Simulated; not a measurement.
Single-point calculation, with input and output: Li$_{5}$Mg$_{11}$

- system: Li$_{5}$Mg$_{11}$ (disordered cell, 16 atoms in the cell)
- method: DFT PBE, scalar-relativistic, plane waves, PAW, no spin polarisation

It belongs to a series of runs on one base structure; here: last frame at 810 K on a finer mesh. Figures and captions count atoms from 1; the log counts them from 0 in places.

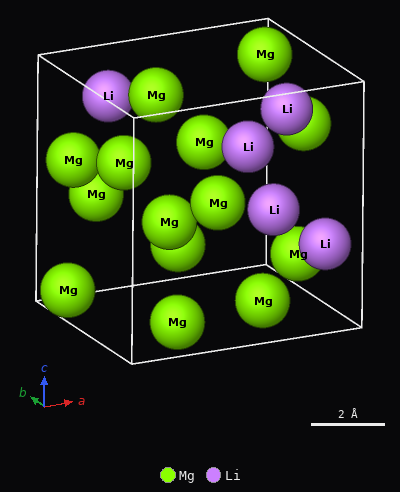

The structure as given in the input (spheres-only view of the cell of the calculation, seen slightly off an axis).

## The input
```yaml
crystal:
  lattice:
    - [6.987418, 0.152112, 0.143278]
    - [0.152112, 7.262099, -0.08411]
    - [0.143278, -0.08411, 7.110901]
  atoms:
    - { symbol: Mg, position: [0.5320208164, 0.8007145385, 0.2017733387] }
    - { symbol: Mg, position: [0.7549162719, 0.4483141989, 0.0314511359] }
    - { symbol: Mg, position: [0.0115025537, 0.651344249, 0.66105406] }
    - { symbol: Mg, position: [0.0422108704, 0.2019480885, 0.7604912254] }
    - { symbol: Mg, position: [0.2058817945, 0.8757335317, 0.4356634042] }
    - { symbol: Mg, position: [0.317000054, 0.5284574333, 0.9115960909] }
    - { symbol: Mg, position: [0.2577576245, 0.1447468956, 0.0950967433] }
    - { symbol: Mg, position: [0.0249164649, 0.7310624914, 0.1091514885] }
    - { symbol: Mg, position: [0.6259959446, 0.7650207597, 0.6126812619] }
    - { symbol: Mg, position: [0.3687450202, 0.5018167193, 0.3938677336] }
    - { symbol: Mg, position: [0.4250287162, 0.1355361516, 0.5579501057] }
    - { symbol: Li, position: [0.6944806241, 0.0718028858, 0.9152109305] }
    - { symbol: Li, position: [0.2621166919, 0.8930411076, 0.8211164464] }
    - { symbol: Li, position: [0.6657595757, 0.4021250362, 0.6815905836] }
    - { symbol: Li, position: [0.8796651437, 0.1023342962, 0.3317684511] }
    - { symbol: Li, position: [0.8334337009, 0.5292789214, 0.3687685474] }
basis:
  ecutwfc: 420
kpoints:
  mp_grid: { grid: [3, 3, 3] }
hamiltonian:
  xc: pbe
scf:
  occupations: { method: fermi_dirac, width: 0.0698 }
output:
  forces: true
  stress: true
  eigenvalues: true
  populations: true
  write_density: true
  write_potential: true
  elf: true
  volumetric_format: npy
```

Machine: 2 threads of Intel Xeon (Granite Rapids), 128 GiB of memory available, shared host.

Command:
```bash
dft run input.yaml --threads 2 --pin off --max-ram 5120MiB --backend cpu --events-out ev --progress --plain --runs-dir out
```

## What the program printed
```
Engine: dft, x86_64-unknown-linux-gnu
Pseudopotentials: kind: paw
Pseudopotential: Mg, paw, valence charge 10, recommended cutoff 420 eV (normal), Mg.paw
Pseudopotential: Li, paw, valence charge 3, recommended cutoff 420 eV (normal), Li.paw
Functional definition: PBE
  parameter kappa = 0.804
  parameter beta = 0.06672455060314922
  exchange = pbe_x(kappa = kappa, mu = beta*pi^2/3)
  correlation = pbe_c(beta = beta)
Crystal: 16 atoms, lattice volume = 360.464 Å³
Basis set: ecut = 420 eV, 7029 PW (Γ), exchange–correlation on 96×100×96 points (8 copies of the dense FFT grid, shifted against one another)
Bands: 79, of which v1, the nominal top of the filled ones, is band 63 counted from 1 (62 counted from 0)
Symmetry: 1 space group operations
Space group: P1 (ITA 1), of the structure as read, at distance tolerance 7.1e-5 Å
k-points: 14 of 27 (time reversal used)
Non-local potential: Mg, projectors of the file, l = 0: 3, l = 1: 2, l = 2: 1
Non-local potential: Li, projectors of the file, l = 0: 3, l = 1: 2, l = 2: 1
PAW form: soft (Blöchl's): semilocal exchange-correlation on the pseudo side does not see the compensation charge
PAW one-centre angular grid: Mg, 110 points (default); XC on 64 Gauss nodes
PAW one-centre angular grid: Li, 110 points (default); XC on 64 Gauss nodes
Initial density: superposition of atomic densities (neutral atoms: chi_scale 0, normalization atom), corrected by the library's trained network
Initial wavefunctions: pseudopotential atomic-orbital guess
Functional: x = pbe(κ = 0.804, μ = 0.2195149727645171), c = pbe(β = 0.06672455060314922)
SCF iter   1: F=—  HF=-22182.308253 eV  |F-HF|=—  |Δ(HF+E_count)|=         —  Δρ=1.50e-3  dr2=5.03e-2  ethr=1.77e-3  ⟨swp⟩=9.7  Hψ=5299  notcnv=0  defer=20
preconditioner: auto → Kerker (q_TF=auto, 2.287 Å⁻¹)  [metal: Δε(μ)=0.026 eV  Ē_g=4.711 eV  σ=0.070 eV  W_gap=0.09  n_scr=80 (ndim 8)  ℏωp=10.2 eV  f_vac=0.000  D(μ)=7.01/eV (n_scr^D=32)]
SCF iter   2: F=—  HF=-22182.309034 eV  |F-HF|=—  |Δ(HF+E_count)|=   7.81e-4  Δρ=1.14e-3  dr2=3.03e-2  ethr=4.02e-5  ⟨swp⟩=1.0  Hψ=1274  notcnv=0  defer=27
SCF iter   3: F=—  HF=-22182.303778 eV  |F-HF|=—  |Δ(HF+E_count)|=   5.26e-3  Δρ=2.54e-4  dr2=1.09e-3  ethr=2.42e-5  ⟨swp⟩=2.0  Hψ=1177  notcnv=0  defer=27
SCF iter   4: F=—  HF=-22182.303576 eV  |F-HF|=—  |Δ(HF+E_count)|=   2.01e-4  Δρ=1.46e-4  dr2=2.43e-4  ethr=8.73e-7  ⟨swp⟩=2.0  Hψ=1207  notcnv=0  defer=27
SCF iter   5: F=—  HF=-22182.303523 eV  |F-HF|=—  |Δ(HF+E_count)|=   5.40e-5  Δρ=2.49e-5  dr2=4.82e-6  ethr=1.95e-7  ⟨swp⟩=2.0  Hψ=1228  notcnv=0  defer=27
SCF iter   6: F=—  HF=-22182.303447 eV  |F-HF|=—  |Δ(HF+E_count)|=   7.52e-5  Δρ=1.02e-5  dr2=1.00e-6  ethr=3.86e-9  ⟨swp⟩=2.0  Hψ=1859  notcnv=0  defer=27
SCF iter   7: F=—  HF=-22182.303447 eV  |F-HF|=—  |Δ(HF+E_count)|=   1.46e-7  Δρ=4.08e-6  dr2=2.42e-7  ethr=8.00e-10  ⟨swp⟩=2.0  Hψ=1127  notcnv=0  defer=27
SCF iter   8: F=-22182.303447 eV  HF=-22182.303447 eV  |F-HF|=9.89e-9  |Δ(HF+E_count)|=   4.57e-8  Δρ=9.69e-7  dr2=1.43e-8  ethr=8.00e-11  ⟨swp⟩=14.6  Hψ=6501  notcnv=0
SCF 1 converged in 8 iterations: F = -22182.303447 eV  dr2 = 1.43e-8
  greatest PAW one-centre occupation: 1.000 electrons in one spin orbital (limit 2), on the Mg atom at site 4 (counted from 0), in its partial waves of l = 0
SCF converged after 8 iterations
Free energy (F): -22182.303447 eV
Harris-Foulkes:  -22182.303447 eV  (|F-HF|=9.89e-9)
Internal energy: -22182.186712 eV  (E = F + TS)
E sigma→0 (E₀):  -22182.245080 eV
Entropy (-TS):   -0.116735 eV (-7.296 meV/atom)
Fermi energy:    3.999643 eV
--- Per-component energies (eV) ---
  E_band       = -4506.529402
  E_kinetic    = 932.216516
  E_local      = -20237.106846  (includes V_loc(G=0)·N_el)
  E_nonlocal   = 889.228942
  E_hartree    = 7375.313657
  E_xc         = -363.466121
  E_vxc        = -468.833182  (∫ρ·V_xc dr)
  E_paw        = -3322.235738  (= ΣΔE_a)
  E_vpaw       = -372.659147  (= ΣTr[D̂ρ^β])
  E_aug_tail   = 0.000033  (compensation charges beyond the density's cutoff)
  E_ewald      = -7456.137155
  E_smearing   = -0.116735  (= −TS)
  E_closure    = -0.000000  (closes the sum)
  Σ components = -22182.303447   (vs F -22182.303447, Δ=0.00e0)
--- Forces (eV/Å), atoms counted from 1 ---
  atom   1  Mg     0.59579425     0.28807821    -0.84602545
  atom   2  Mg    -0.19287237    -0.17275214    -0.21234066
  atom   3  Mg    -0.10761994    -0.55072642     0.80568610
  atom   4  Mg    -0.41149535     0.34673718    -0.59931848
  atom   5  Mg    -0.49881865     0.12185163    -0.25447036
  atom   6  Mg     0.68471279    -0.55674735    -0.22800572
  atom   7  Mg     0.25722814     0.26604825     0.77825099
  atom   8  Mg    -0.25252919     0.67937577     0.04347728
  atom   9  Mg    -0.53451844     0.49057135     0.33088399
  atom  10  Mg    -0.27650957    -0.53259967    -0.02277614
  atom  11  Mg     0.68879522     0.61838599     0.07528626
  atom  12  Li    -0.20867411    -0.31963807     0.03260717
  atom  13  Li     0.40806704    -0.24667852     0.09781891
  atom  14  Li     0.05366965    -0.27199166    -0.34088628
  atom  15  Li    -0.33409656     0.04419226     0.11061616
  atom  16  Li     0.12887581    -0.20410029     0.22917083
  max |Σ_I F_I| component: 2.54e-5 eV/Å
--- Stress (GPa, compression-positive) ---
        1.792257       0.967238       0.337088
        0.967238       2.954825       0.253021
        0.337089       0.253021       2.398026
  P = ⅓ Tr σ = 2.3817 GPa (23.817 kbar)
--- Band table (eV; the first three rows and the last of 14) ---
  k-point 0: bands = ["-72.0888", "-71.9717", "-71.9100", "-71.8904", "-71.8714", "-71.8643", "-71.8523", "-71.8272", "-71.7933", "-71.6858", "-71.6002", "-42.8852", "-42.5976", "-42.2833", "-42.0998", "-42.0012", "-38.8547", "-38.8494", "-38.8282", "-38.7403", "-38.7285", "-38.7109", "-38.6875", "-38.6628", "-38.6557", "-38.6507", "-38.6477", "-38.6413", "-38.6395", "-38.6356", "-38.6291", "-38.6179", "-38.6171", "-38.6141", "-38.6079", "-38.6021", "-38.5910", "-38.5894", "-38.5786", "-38.5699", "-38.5599", "-38.5530", "-38.5319", "-38.4580", "-38.4466", "-38.4214", "-38.3620", "-38.3475", "-38.3417", "-2.0639", "0.2220", "0.4193", "0.6739", "0.8661", "1.2657", "1.6635", "2.8207", "3.0227", "3.1572", "3.2489", "3.4408", "3.5120", "3.6712", "3.8429", "3.9809", "4.1966", "4.6028", "4.7635", "5.7956", "6.1787", "6.2674", "6.2963", "6.4994", "6.6533", "7.2122", "7.5517", "8.4718", "8.7426", "8.8148"]
  k-point 1: bands = ["-72.0888", "-71.9717", "-71.9100", "-71.8904", "-71.8714", "-71.8643", "-71.8523", "-71.8272", "-71.7933", "-71.6858", "-71.6002", "-42.8852", "-42.5976", "-42.2833", "-42.0998", "-42.0012", "-38.8547", "-38.8494", "-38.8282", "-38.7403", "-38.7285", "-38.7109", "-38.6875", "-38.6628", "-38.6557", "-38.6507", "-38.6477", "-38.6414", "-38.6395", "-38.6355", "-38.6292", "-38.6179", "-38.6171", "-38.6141", "-38.6079", "-38.6021", "-38.5910", "-38.5894", "-38.5786", "-38.5699", "-38.5599", "-38.5530", "-38.5319", "-38.4580", "-38.4467", "-38.4214", "-38.3620", "-38.3475", "-38.3417", "-1.7695", "-0.8608", "0.7445", "1.0840", "1.1914", "1.5426", "1.7537", "2.0807", "2.1386", "2.4672", "3.1126", "3.6245", "3.7311", "3.8878", "4.4503", "4.6074", "4.7685", "5.0373", "5.2914", "5.5131", "5.7463", "5.9730", "6.2658", "6.5639", "7.7297", "7.9640", "8.0996", "8.3621", "8.5498", "8.7498"]
  k-point 2: bands = ["-72.0888", "-71.9717", "-71.9100", "-71.8904", "-71.8714", "-71.8643", "-71.8523", "-71.8272", "-71.7933", "-71.6858", "-71.6002", "-42.8852", "-42.5976", "-42.2833", "-42.0998", "-42.0012", "-38.8547", "-38.8494", "-38.8282", "-38.7403", "-38.7285", "-38.7109", "-38.6875", "-38.6628", "-38.6557", "-38.6507", "-38.6477", "-38.6410", "-38.6399", "-38.6356", "-38.6292", "-38.6179", "-38.6171", "-38.6142", "-38.6079", "-38.6019", "-38.5909", "-38.5894", "-38.5787", "-38.5699", "-38.5599", "-38.5530", "-38.5319", "-38.4580", "-38.4466", "-38.4214", "-38.3620", "-38.3476", "-38.3417", "-1.8175", "-0.7732", "0.7448", "0.8892", "1.1756", "1.6631", "1.7643", "1.9990", "2.3489", "2.6494", "3.0643", "3.3759", "3.7963", "4.0359", "4.4438", "4.6438", "4.9071", "5.0255", "5.2562", "5.4090", "5.5504", "5.8627", "6.2000", "6.4265", "7.6812", "7.7289", "8.1585", "8.2851", "8.4534", "8.6348"]
  k-point 13: bands = ["-72.0888", "-71.9717", "-71.9100", "-71.8904", "-71.8714", "-71.8643", "-71.8523", "-71.8272", "-71.7933", "-71.6858", "-71.6002", "-42.8852", "-42.5976", "-42.2833", "-42.0998", "-42.0012", "-38.8547", "-38.8494", "-38.8282", "-38.7403", "-38.7285", "-38.7109", "-38.6876", "-38.6626", "-38.6557", "-38.6508", "-38.6477", "-38.6411", "-38.6399", "-38.6356", "-38.6292", "-38.6179", "-38.6171", "-38.6142", "-38.6079", "-38.6020", "-38.5910", "-38.5893", "-38.5786", "-38.5700", "-38.5599", "-38.5530", "-38.5319", "-38.4580", "-38.4467", "-38.4214", "-38.3620", "-38.3476", "-38.3417", "-1.2325", "-0.6407", "-0.0567", "0.1043", "0.5403", "1.0038", "1.4695", "2.3646", "3.2023", "3.6442", "3.7838", "3.9131", "4.0225", "4.2795", "4.4288", "4.6674", "4.8986", "5.3023", "5.4050", "5.6696", "5.9311", "6.3698", "6.5994", "6.9217", "7.2254", "7.3811", "7.6585", "7.7529", "7.9024", "8.2353"]
--- Löwdin populations: 16 sites ---
  site symbol       q [e]
     0     Mg      9.4288
     1     Mg      9.4158
     2     Mg      9.4196
     3     Mg      9.4075
     4     Mg      9.4449
     5     Mg      9.4337
     6     Mg      9.4083
     7     Mg      9.4034
     8     Mg      9.3982
     9     Mg      9.4353
    10     Mg      9.4063
    11     Li      3.0854
    12     Li      3.1666
    13     Li      3.1256
    14     Li      3.0462
    15     Li      3.0891
  spilling = 0.047083 (of n_electrons = 125.000000)
```

## File populations.tsv
```
# site	symbol	l	j	q
# orbitals = lowdin
# n_electrons = 125.000000
# spilling = 0.047083
0	Mg	0_2S	-	1.998444
0	Mg	0_3S	-	1.430396
0	Mg	1_2P	-	5.999931
1	Mg	0_2S	-	1.996862
1	Mg	0_3S	-	1.419011
1	Mg	1_2P	-	5.999878
2	Mg	0_2S	-	1.997571
2	Mg	0_3S	-	1.422149
2	Mg	1_2P	-	5.999872
3	Mg	0_2S	-	1.997874
3	Mg	0_3S	-	1.409679
3	Mg	1_2P	-	5.999919
4	Mg	0_2S	-	1.997540
4	Mg	0_3S	-	1.447451
4	Mg	1_2P	-	5.999889
5	Mg	0_2S	-	1.998305
5	Mg	0_3S	-	1.435463
5	Mg	1_2P	-	5.999899
6	Mg	0_2S	-	1.998098
6	Mg	0_3S	-	1.410320
6	Mg	1_2P	-	5.999923
7	Mg	0_2S	-	1.997656
7	Mg	0_3S	-	1.405821
7	Mg	1_2P	-	5.999920
8	Mg	0_2S	-	1.997411
8	Mg	0_3S	-	1.400825
8	Mg	1_2P	-	5.999917
9	Mg	0_2S	-	1.998859
9	Mg	0_3S	-	1.436459
9	Mg	1_2P	-	5.999936
10	Mg	0_2S	-	1.997819
10	Mg	0_3S	-	1.408649
10	Mg	1_2P	-	5.999878
11	Li	0_1S	-	1.991165
11	Li	0_2S	-	1.094212
12	Li	0_1S	-	1.987918
12	Li	0_2S	-	1.178679
13	Li	0_1S	-	1.984204
13	Li	0_2S	-	1.141428
14	Li	0_1S	-	1.992428
14	Li	0_2S	-	1.053801
15	Li	0_1S	-	1.984483
15	Li	0_2S	-	1.104630
```

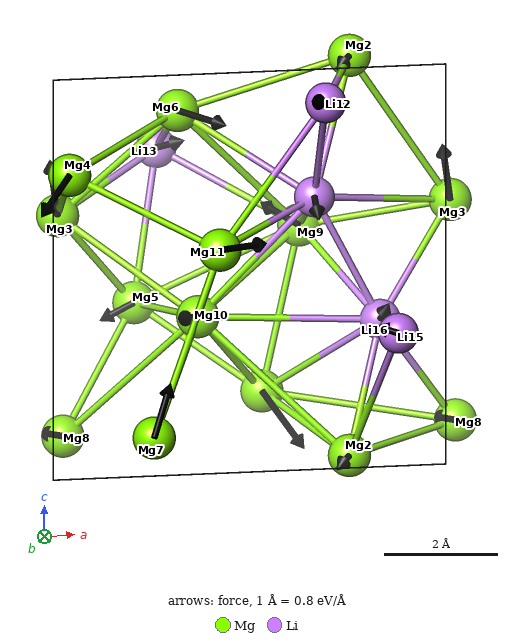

Forces on the atoms as black arrows (ball-and-stick view of the cell of the calculation, along the b axis; atoms are numbered from 1 in the order of the input). The largest act on Mg1 (1.07 eV/Å); Mg3 (0.98 eV/Å); Mg11 (0.93 eV/Å); Mg6 (0.91 eV/Å), among others. The geometry is not a stationary point of this energy.

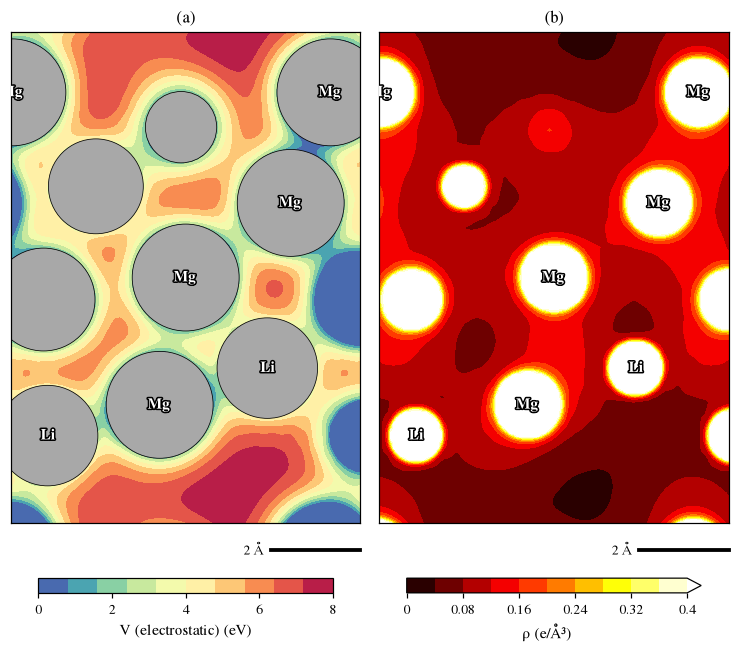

(a) electrostatic potential (local pseudopotential plus Hartree) felt by an electron; (b) valence electron density on the (11̄0) plane of the calculation cell. Grey discs, where drawn, cover atomic cores. The section cuts through Mg and Li sites. Li–Mg (2.54 Å): the density is about 0.12 e/Å³ at the midpoint. Mg–Mg (2.63 Å): ρ at the midpoint is about 0.15 e/Å³. Li–Mg (2.61 Å): ρ at the midpoint is about 0.11 e/Å³. Li–Mg (2.73 Å): the density is about 0.1 e/Å³ at the midpoint. Away from the nuclei the density in this plane falls to 0.03 e/Å³ at its lowest. Outside the cores the potential energy rises away from the atoms and is highest about 2.3 Å from the nearest atoms; outside the discs it spans about 8 eV, and its zero is arbitrary. The fields are those of the smooth PAW valence density.

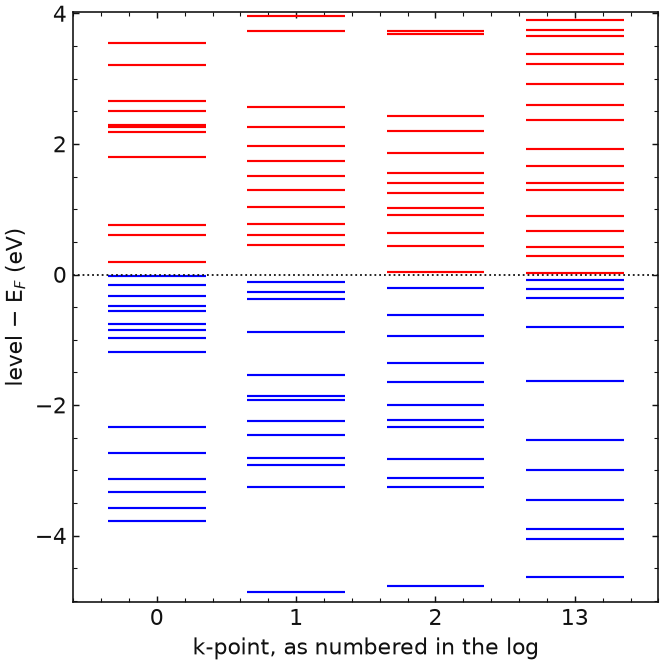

Kohn–Sham levels near the Fermi level (dotted) at the few k-points that the log prints; levels within 0.02 eV of each other stand side by side. The system is metallic on the full mesh.

## Summary

| quantity | value |
| --- | --- |
| outcome | converged |
| electrons treated | 125 |
| free energy | −22182.3034 eV |
| Fermi energy | 4.000 eV |
| gap on the k-point mesh | none (metallic) |
| pressure | 2.38 GPa |
| largest force (length of the vector) | 1.074 eV/Å |
| wall time | 11 s (CPU time 21 s) |
| peak memory | 0.78 GiB |
